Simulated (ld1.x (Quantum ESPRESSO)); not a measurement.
## Run report: Yb, pseudopotential generation

- system: ytterbium (Yb, Z = 70), core [Kr], reference valence 4d10 4f13 5s2 5p6 5d1 6s2 6p0, valence charge 34.
- method: PAW potential, BLYP, scalar-relativistic, made with ld1.x (Quantum ESPRESSO) 7.5

### Key numbers

- outcome: generated, but the overlap operator is not positive, so unusable
- configuration tests: test run stopped at test 2 of 7 (negative rho)
- lowest eigenvalue of the overlap operator S in a Bessel basis (separate test): -0.087 (p channel); it is negative, so in a basis up to 400 Ry S is not positive definite
- density cutoff estimated by the generator: 1778 Ry
- largest excitation error among the tests solved: -9.7 meV (all-electron minus pseudo) for 4d10 4f14 5s2 5p6 5d0 6s2 6p0
- range over which the phases arctan(r u′/u) at the test radius agree within 0.05 rad (a looser test near the poles than one of phase shifts): s: over the whole range computed; p: over the whole range computed; d: up to about 3.4 Ry; f: over the whole range computed
- hardware: 1 CPU thread, shared host
- wall time: 3 s

### Remarks

The p channel couldn't be tested for ghost states or cutoffs, since the overlap operator isn't positive definite there.

### Input
```
 &input
   title='Yb', zed=70., rel=1, dft='BLYP', iswitch=3,
   config='[Xe] 4f13 5d1 6s2 6p0',
   nld=4, rlderiv=2.55, eminld=-16.0, emaxld=5.0, deld=0.04
 /
 &inputp
   pseudotype=3, lpaw=.true., tm=.true., lloc=-1, rcloc=1.85,
   nlcc=.true.,
   which_augfun='PSQ', rmatch_augfun_nc=.true.,
   file_pseudopw='Yb.UPF', file_wfcaegen='ae.wfc', file_wfcncgen='nc.wfc', file_beta='beta', file_chi='chi', file_wfcusgen='us.wfc'
 /
8
5S  1  0   2.00   0.00  2.20  2.35  0.0
6S  2  0   2.00   0.00  2.20  2.35  0.0
5P  2  1   6.00   0.00  1.85  2.05  0.0
6P  3  1   0.00   0.00  1.85  2.05  0.0
4D  3  2  10.00   0.00  0.80  1.05  0.0
5D  4  2   1.00   0.00  0.80  1.05  0.0
4F  4  3  13.00   0.00  0.60  0.70  0.0
4F  4  3   0.00   0.45  0.60  0.70  0.0
 &test
   configts(1)='4d10 4f13 5s2 5p6 5d1 6s2 6p0'
 /
```

### Input of the test run
```
 &input
   title='Yb', zed=70., rel=1, dft='BLYP', iswitch=2,
   config='[Xe] 4f13 5d1 6s2 6p0'
 /
 &test
   file_pseudo='Yb.UPF', nconf=8,
   configts(1)='4d10 4f13 5s2 5p6 5d1 6s2 6p0',
   configts(2)='4d10 4f14 5s2 5p6 5d0 6s2 6p0',
   configts(3)='4d10 4f14 5s2 5p6 5d0 6s1 6p0',
   configts(4)='4d10 4f14 5s2 5p6 5d0 6s0 6p0',
   configts(5)='4d10 4f13 5s2 5p6 5d1 6s1 6p0',
   configts(6)='4d10 4f12 5s2 5p6 5d0 6s0 6p0',
   configts(7)='4d10 4f14 5s2 5p6 5d0 6s0 6p2',
   configts(8)='4d10 4f14 5s2 5p6 5d1 6s1 6p0'
 /
```

Command:
```bash
ld1.x < Yb.in > Yb.out
```

### Output
```
     Program LD1 v.7.5
     --------------------------- All-electron run ----------------------------

     Yb
     scalar relativistic calculation

     atomic number is 70.00
     dft =BLYP   lsd =0 sic =0 latt =0  beta=0.20 tr2=1.0E-14
     Exchange-correlation= BLYP
                           (   1   3   1   3   0   0   0)
     mesh =1269 r(mesh) =  99.63413 a.u. xmin = -7.00 dx = 0.01250
     1 Ry =  13.60569312 eV, c = 137.03599908

     n l     nl                  e(Ry)          e(Ha)          e(eV)
     1 0     1S 1( 2.00)     -4502.4680     -2251.2340    -61259.1984
     2 0     2S 1( 2.00)      -763.2727      -381.6363    -10384.8541
     2 1     2P 1( 6.00)      -672.7271      -336.3635     -9152.9179
     3 0     3S 1( 2.00)      -172.4817       -86.2409     -2346.7335
     3 1     3P 1( 6.00)      -145.1954       -72.5977     -1975.4844
     4 0     4S 1( 2.00)       -34.3624       -17.1812      -467.5239
     4 1     4P 1( 6.00)       -25.3980       -12.6990      -345.5580
     3 2     3D 1(10.00)      -111.9846       -55.9923     -1523.6278
     5 0     5S 1( 2.00)        -4.3447        -2.1724       -59.1131
     5 1     5P 1( 6.00)        -2.2633        -1.1316       -30.7936
     4 2     4D 1(10.00)       -13.6046        -6.8023      -185.0997
     4 3     4F 1(13.00)        -0.6878        -0.3439        -9.3574
     5 2     5D 1( 1.00)        -0.1273        -0.0636        -1.7319
     6 0     6S 1( 2.00)        -0.3266        -0.1633        -4.4442
     6 1     6P 1( 0.00)        -0.0889        -0.0445        -1.2096

     final scf error:  5.8E-15 reached in  43 iterations

     Etot =  -28121.034411 Ry,  -14060.517206 Ha, -382606.164498 eV

     Ekin =   30651.344101 Ry,   15325.672051 Ha,  417032.781651 eV
     Encl =  -69192.640973 Ry,  -34596.320487 Ha, -941413.839450 eV
     Eh   =   11006.778385 Ry,    5503.389192 Ha,  149754.848979 eV
     Exc  =    -586.515924 Ry,    -293.257962 Ha,   -7979.955677 eV

     normalization and overlap integrals

     s(1S/1S) =  1.000000  <r> =   0.0197  <r2> =    0.0005  r(max) =   0.0123
     s(2S/2S) =  1.000000  <r> =   0.0833  <r2> =    0.0082  r(max) =   0.0708
     s(2P/2P) =  1.000000  <r> =   0.0741  <r2> =    0.0067  r(max) =   0.0572
     s(3S/3S) =  1.000000  <r> =   0.2167  <r2> =    0.0537  r(max) =   0.1997
     s(3P/3P) =  1.000000  <r> =   0.2162  <r2> =    0.0542  r(max) =   0.1972
     s(4S/4S) =  1.000000  <r> =   0.4875  <r2> =    0.2683  r(max) =   0.4557
     s(4P/4P) =  1.000000  <r> =   0.5176  <r2> =    0.3049  r(max) =   0.4731
     s(3D/3D) =  1.000000  <r> =   0.1961  <r2> =    0.0451  r(max) =   0.1595
     s(5S/5S) =  1.000000  <r> =   1.1919  <r2> =    1.6007  r(max) =   1.0661
     s(5P/5P) =  1.000000  <r> =   1.4177  <r2> =    2.2924  r(max) =   1.2080
     s(4D/4D) =  1.000000  <r> =   0.5585  <r2> =    0.3622  r(max) =   0.4912
     s(4F/4F) =  1.000000  <r> =   0.7415  <r2> =    0.7333  r(max) =   0.4790
     s(5D/5D) =  1.000000  <r> =   2.9138  <r2> =   10.9177  r(max) =   1.8711
     s(6S/6S) =  1.000000  <r> =   3.6829  <r2> =   15.5180  r(max) =   3.0849
     s(6P/6P) =  1.000000  <r> =   5.5813  <r2> =   36.5491  r(max) =   4.3776

     ------------------------ End of All-electron run ------------------------

     --------------------- Generating PAW atomic setup --------------------

      Generating local potential from pseudized AE potential:
      Matching radius rcloc =   1.8500

      Local pseudo, rcloc= 1.871 Estimated cut-off energy=     7.13 Ry

      Computing core charge for nlcc:

       r > 0.31 : true rho core
       r < 0.31 : rho core = a sin(br)/r    a= 198.16  b=   8.13

      Integrated core pseudo-charge :  16.96
      Wfc-us  5S rcutus= 2.343  Estimated cut-off energy=    10.53 Ry
      Wfc-us  6S rcutus= 2.343  Estimated cut-off energy=    21.49 Ry
      Wfc-us  5P rcutus= 2.068  Estimated cut-off energy=    19.63 Ry
      Wfc-us  6P rcutus= 2.068  Estimated cut-off energy=    35.17 Ry
      Wfc-us  4D rcutus= 1.053  Estimated cut-off energy=   112.35 Ry
      Wfc-us  5D rcutus= 1.053  Estimated cut-off energy=    91.21 Ry
      Wfc-us  4F rcutus= 0.706  Estimated cut-off energy=   312.25 Ry
      Wfc-us  4F rcutus= 0.706  Estimated cut-off energy=   316.72 Ry

     Required augmentation: PSQ   radius:    2.350000

     Q pseudized with Bessel functions
     Expected ecutrho=    1777.9809 due to l1=  3   l2=  3

     Estimated PAW energy =-1775.864012 Ryd

     The PAW screened D coefficients
     1.33543     3.58167     0.00000     0.00000     0.00000     0.00000
     0.00000     0.00000
     3.58167     2.89785     0.00000     0.00000     0.00000     0.00000
     0.00000     0.00000
     0.00000     0.00000     0.46497     0.37076     0.00000     0.00000
     0.00000     0.00000
     0.00000     0.00000     0.37076     0.09689     0.00000     0.00000
     0.00000     0.00000
     0.00000     0.00000     0.00000     0.00000   -18.55876    -0.71810
     0.00000     0.00000
     0.00000     0.00000     0.00000     0.00000    -0.71810    -0.04145
     0.00000     0.00000
     0.00000     0.00000     0.00000     0.00000     0.00000     0.00000
   -22.34361   -14.33248
     0.00000     0.00000     0.00000     0.00000     0.00000     0.00000
   -14.33248    -9.25782

     The PAW descreened D coefficients (US)
     6.48929     1.86710     0.00000     0.00000     0.00000     0.00000
     0.00000     0.00000
     1.86710     2.54221     0.00000     0.00000     0.00000     0.00000
     0.00000     0.00000
     0.00000     0.00000     0.66189    -0.29623     0.00000     0.00000
     0.00000     0.00000
     0.00000     0.00000    -0.29623    -0.53628     0.00000     0.00000
     0.00000     0.00000
     0.00000     0.00000     0.00000     0.00000    -9.07260     1.12857
     0.00000     0.00000
     0.00000     0.00000     0.00000     0.00000     1.12857     0.30208
     0.00000     0.00000
     0.00000     0.00000     0.00000     0.00000     0.00000     0.00000
   -17.00405   -10.36626
     0.00000     0.00000     0.00000     0.00000     0.00000     0.00000
   -10.36626    -5.77073

     ------------------- End of pseudopotential generation -------------------

     --------------------------- All-electron run ----------------------------

     Yb
     scalar relativistic calculation

     atomic number is 70.00
     dft = SLA  LYP  B88  BLYP   lsd =0 sic =0 latt =0  beta=0.20 tr2=1.0E-14
     Exchange-correlation=  SLA  LYP  B88  BLYP
                           (   1   3   1   3   0   0   0)
     mesh =1269 r(mesh) =  99.63413 a.u. xmin = -7.00 dx = 0.01250
     1 Ry =  13.60569312 eV, c = 137.03599908

     n l     nl                  e(Ry)          e(Ha)          e(eV)
     1 0     1S 1( 2.00)     -4502.4680     -2251.2340    -61259.1984
     2 0     2S 1( 2.00)      -763.2727      -381.6363    -10384.8541
     2 1     2P 1( 6.00)      -672.7271      -336.3635     -9152.9179
     3 0     3S 1( 2.00)      -172.4817       -86.2409     -2346.7335
     3 1     3P 1( 6.00)      -145.1954       -72.5977     -1975.4844
     4 0     4S 1( 2.00)       -34.3624       -17.1812      -467.5239
     4 1     4P 1( 6.00)       -25.3980       -12.6990      -345.5580
     3 2     3D 1(10.00)      -111.9846       -55.9923     -1523.6278
     5 0     5S 1( 2.00)        -4.3447        -2.1724       -59.1131
     5 1     5P 1( 6.00)        -2.2633        -1.1316       -30.7936
     4 2     4D 1(10.00)       -13.6046        -6.8023      -185.0997
     4 3     4F 1(13.00)        -0.6878        -0.3439        -9.3574
     5 2     5D 1( 1.00)        -0.1273        -0.0636        -1.7319
     6 0     6S 1( 2.00)        -0.3266        -0.1633        -4.4442
     6 1     6P 1( 0.00)        -0.0889        -0.0445        -1.2096

     final scf error:  5.8E-15 reached in  43 iterations

     Etot =  -28121.034411 Ry,  -14060.517206 Ha, -382606.164498 eV

     Ekin =   30651.344101 Ry,   15325.672051 Ha,  417032.781651 eV
     Encl =  -69192.640973 Ry,  -34596.320487 Ha, -941413.839450 eV
     Eh   =   11006.778385 Ry,    5503.389192 Ha,  149754.848979 eV
     Exc  =    -586.515924 Ry,    -293.257962 Ha,   -7979.955677 eV

     normalization and overlap integrals

     s(1S/1S) =  1.000000  <r> =   0.0197  <r2> =    0.0005  r(max) =   0.0123
     s(2S/2S) =  1.000000  <r> =   0.0833  <r2> =    0.0082  r(max) =   0.0708
     s(2P/2P) =  1.000000  <r> =   0.0741  <r2> =    0.0067  r(max) =   0.0572
     s(3S/3S) =  1.000000  <r> =   0.2167  <r2> =    0.0537  r(max) =   0.1997
     s(3P/3P) =  1.000000  <r> =   0.2162  <r2> =    0.0542  r(max) =   0.1972
     s(4S/4S) =  1.000000  <r> =   0.4875  <r2> =    0.2683  r(max) =   0.4557
     s(4P/4P) =  1.000000  <r> =   0.5176  <r2> =    0.3049  r(max) =   0.4731
     s(3D/3D) =  1.000000  <r> =   0.1961  <r2> =    0.0451  r(max) =   0.1595
     s(5S/5S) =  1.000000  <r> =   1.1919  <r2> =    1.6007  r(max) =   1.0661
     s(5P/5P) =  1.000000  <r> =   1.4177  <r2> =    2.2924  r(max) =   1.2080
     s(4D/4D) =  1.000000  <r> =   0.5585  <r2> =    0.3622  r(max) =   0.4912
     s(4F/4F) =  1.000000  <r> =   0.7415  <r2> =    0.7333  r(max) =   0.4790
     s(5D/5D) =  1.000000  <r> =   2.9138  <r2> =   10.9177  r(max) =   1.8711
     s(6S/6S) =  1.000000  <r> =   3.6829  <r2> =   15.5180  r(max) =   3.0849
     s(6P/6P) =  1.000000  <r> =   5.5813  <r2> =   36.5491  r(max) =   4.3776

     ------------------------ End of All-electron run ------------------------

     Computing logarithmic derivative in   2.54155
     Computing logarithmic derivative in   2.54155
     Computing the partial wave expansion
     R is outside the sphere for l=    0 j= 0.00
     R is outside the sphere for l=    0 j= 0.00
     R is outside the sphere for l=    1 j= 0.00
     R is outside the sphere for l=    1 j= 0.00
     R is outside the sphere for l=    2 j= 0.00
     R is outside the sphere for l=    2 j= 0.00
     R is outside the sphere for l=    3 j= 0.00
     R is outside the sphere for l=    3 j= 0.00

     ---------------------- Testing the pseudopotential ----------------------

     Yb
     scalar relativistic calculation

     atomic number is 70.00   valence charge is 34.00
     dft = SLA  LYP  B88  BLYP   lsd =0 sic =0 latt =0  beta=0.20 tr2=1.0E-14
     mesh =1269 r(mesh) =  99.63413 xmin = -7.00 dx = 0.01250

     n l     nl             e AE (Ry)        e PS (Ry)    De AE-PS (Ry)
     3 2     4D   1(10.00)      -13.60457      -13.60452       -0.00005
     4 3     4F   1(13.00)       -0.68775       -0.68771       -0.00004
     1 0     5S   1( 2.00)       -4.34474       -4.34471       -0.00003
     2 1     5P   1( 6.00)       -2.26328       -2.26326       -0.00002
     4 2     5D   1( 1.00)       -0.12729       -0.12728       -0.00001
     2 0     6S   1( 2.00)       -0.32664       -0.32664       -0.00000
     3 1     6P   1( 0.00)       -0.08891       -0.08891       -0.00000

     eps = 1.1E-15  iter =  8

     Etot =  -28121.034411 Ry,  -14060.517206 Ha, -382606.164498 eV
     Etotps = -1775.864012 Ry,    -887.932006 Ha,  -24161.860774 eV

     Ekin =    1788.628235 Ry,     894.314118 Ha,   24335.526882 eV
     Encl =   -4132.619908 Ry,   -2066.309954 Ha,  -56227.158264 eV
     Ehrt =    1154.643732 Ry,     577.321866 Ha,   15709.728278 eV
     Ecxc =    -586.516071 Ry,    -293.258035 Ha,   -7979.957669 eV
     (Ecc =     -79.125713 Ry,     -39.562856 Ha,   -1076.560169 eV)

     ---------------------- End of pseudopotential test ----------------------
```

### Output of the test run (extracts)
```
     ---------------------- Testing the pseudopotential ----------------------

     Yb
     scalar relativistic calculation

     atomic number is 70.00   valence charge is 34.00
     dft =SLA  LYP  B88  BLYP   lsd =0 sic =0 latt =0  beta=0.20 tr2=1.0E-14
     mesh =1269 r(mesh) =  99.63413 xmin = -7.00 dx = 0.01250

     n l     nl             e AE (Ry)        e PS (Ry)    De AE-PS (Ry)
     3 2     4D   1(10.00)      -13.60457      -13.60452       -0.00005
     4 3     4F   1(13.00)       -0.68775       -0.68771       -0.00004
     1 0     5S   1( 2.00)       -4.34474       -4.34471       -0.00003
     2 1     5P   1( 6.00)       -2.26328       -2.26326       -0.00002
     4 2     5D   1( 1.00)       -0.12729       -0.12728       -0.00001
     2 0     6S   1( 2.00)       -0.32664       -0.32664       -0.00000
     3 1     6P   1( 0.00)       -0.08891       -0.08891       -0.00000

     eps = 2.6E-16  iter =  8

     Etot =  -28121.034411 Ry,  -14060.517206 Ha, -382606.164499 eV
     Etotps = -1775.864014 Ry,    -887.932007 Ha,  -24161.860799 eV

     Ekin =    1788.628233 Ry,     894.314116 Ha,   24335.526848 eV
     Encl =   -4132.619908 Ry,   -2066.309954 Ha,  -56227.158267 eV
     Ehrt =    1154.643732 Ry,     577.321866 Ha,   15709.728289 eV
     Ecxc =    -586.516071 Ry,    -293.258035 Ha,   -7979.957669 eV
     (Ecc =     -79.125713 Ry,     -39.562856 Ha,   -1076.560169 eV)

     ---------------------- End of pseudopotential test ----------------------

     ---------------------- Testing the pseudopotential ----------------------

     Yb
     scalar relativistic calculation

     atomic number is 70.00   valence charge is 34.00
     dft =SLA  LYP  B88  BLYP   lsd =0 sic =0 latt =0  beta=0.20 tr2=1.0E-14
     mesh =1269 r(mesh) =  99.63413 xmin = -7.00 dx = 0.01250

     n l     nl             e AE (Ry)        e PS (Ry)    De AE-PS (Ry)
     3 2     4D   1(10.00)      -13.05780      -13.06091        0.00311
     4 3     4F   1(14.00)       -0.20538       -0.20912        0.00373
     1 0     5S   1( 2.00)       -4.02099       -4.02336        0.00236
     2 1     5P   1( 6.00)       -1.99947       -2.00070        0.00123
     4 2     5D   1( 0.00)       -0.04112       -0.04118        0.00006
     2 0     6S   1( 2.00)       -0.28012       -0.28000       -0.00012
     3 1     6P   1( 0.00)       -0.07225       -0.07232        0.00007

     eps = 3.5E-15  iter = 54

     Etot =  -28121.395842 Ry,  -14060.697921 Ha, -382611.082023 eV
     Etotps = -1776.224733 Ry,    -888.112366 Ha,  -24166.768634 eV
     dEtot_ae =      -0.361431 Ry
     dEtot_ps =      -0.360719 Ry,   Delta E=      -0.000712 Ry

     Ekin =    1789.278795 Ry,     894.639398 Ha,   24344.378201 eV
     Encl =   -4147.299633 Ry,   -2073.649816 Ha,  -56426.886090 eV
     Ehrt =    1169.100839 Ry,     584.550419 Ha,   15906.427241 eV
     Ecxc =    -587.304734 Ry,    -293.652367 Ha,   -7990.687986 eV
     (Ecc =     -79.125713 Ry,     -39.562856 Ha,   -1076.560169 eV)

     ---------------------- End of pseudopotential test ----------------------
```

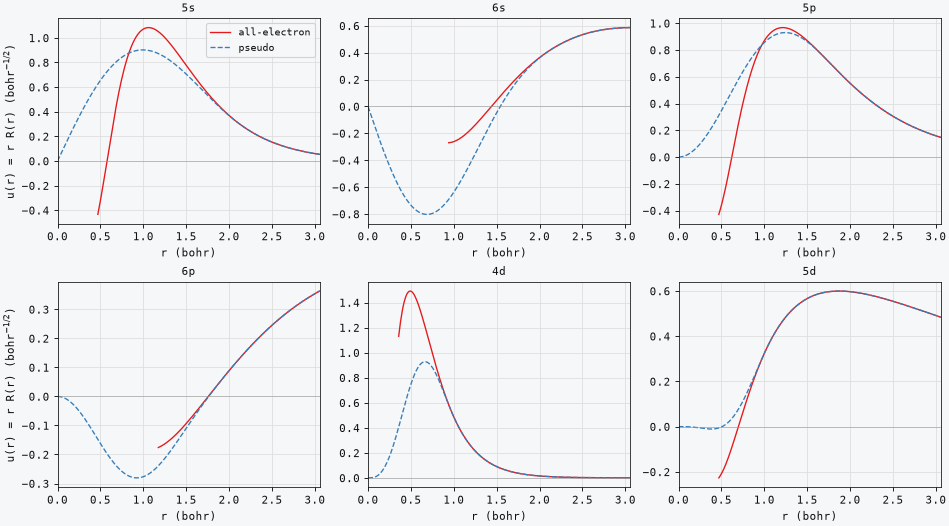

Figure 1. Partial waves u(r) = r R(r), all-electron (solid) and pseudo (dashed). The innermost oscillations of some all-electron curves aren't drawn. Reference configuration 4d10 4f13 5s2 5p6 5d1 6s2 6p0.

- Matching radii: 5s at 2.35 bohr; 6s at 2.35 bohr; 5p at 2.05 bohr; 6p at 2.05 bohr; 4d at 1.05 bohr; 5d at 1.05 bohr. The curves merge smoothly, so the plot gives these only roughly.
- Nodes of the pseudo-waves: 5s has no node; 6s has a node at about 1.5 bohr; 5p has no node; 6p has a node at about 1.8 bohr; 4d has no node; 5d has a node at about 0.5 bohr. A node in 6s, 6p and 5d is allowed, since a lower shell of the same l is also in the valence. The potential isn't sound: its overlap operator has a negative eigenvalue, -0.087. The p channel couldn't be tested for ghost states or cutoffs, since the overlap operator isn't positive definite there.

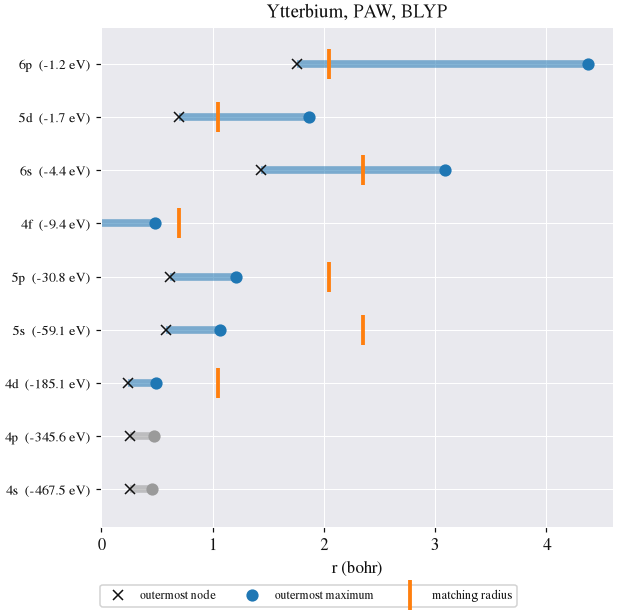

Figure 2. Outer shells of the all-electron reference atom: each bar runs from the outermost node (or the nucleus) to the outermost maximum of u(r); the tick is the radius chosen for the pseudo-wave. Shells without a tick have no pseudo-wave of their own. Levels, nodes and maxima are from ld1.x, scalar-relativistic.

- Radii against the shells: 4d: 1.05 bohr, outside the maximum; 5s: 2.35 bohr, outside the maximum; 5p: 2.05 bohr, outside the maximum; 4f: 0.70 bohr, outside the maximum; 6s: 2.35 bohr, between node and maximum; 5d: 1.05 bohr, between node and maximum; 6p: 2.05 bohr, between node and maximum.

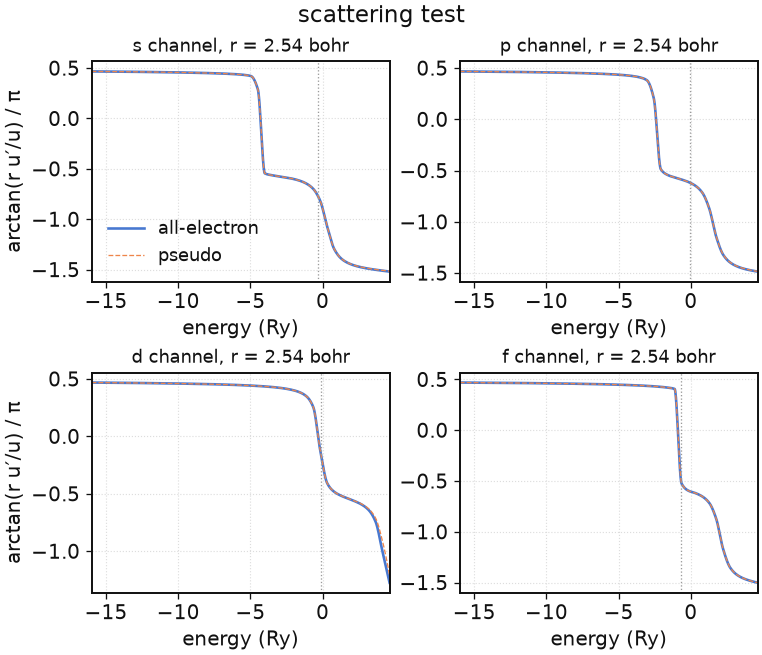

Figure 3. Unwrapped phase arctan(r u′/u) in units of π against energy, all-electron (solid) and pseudo (dashed); the pseudo phase is matched to the all-electron one at the reference energy. Here u = r R(r). A near-vertical step is a level narrower than the spacing of the points behind the curves. The dotted line marks the reference energy of the channel.

- First channel to depart above its reference energy: the d channel: its phase error passes 0.05 rad 3.5 Ry above its reference energy, while s stays within 0.05 rad to the top of the range.
- Range over which the phases agree within 0.05 rad: s: over the whole range drawn; p: over the whole range drawn; d: up to about 3.4 Ry; f: over the whole range drawn.
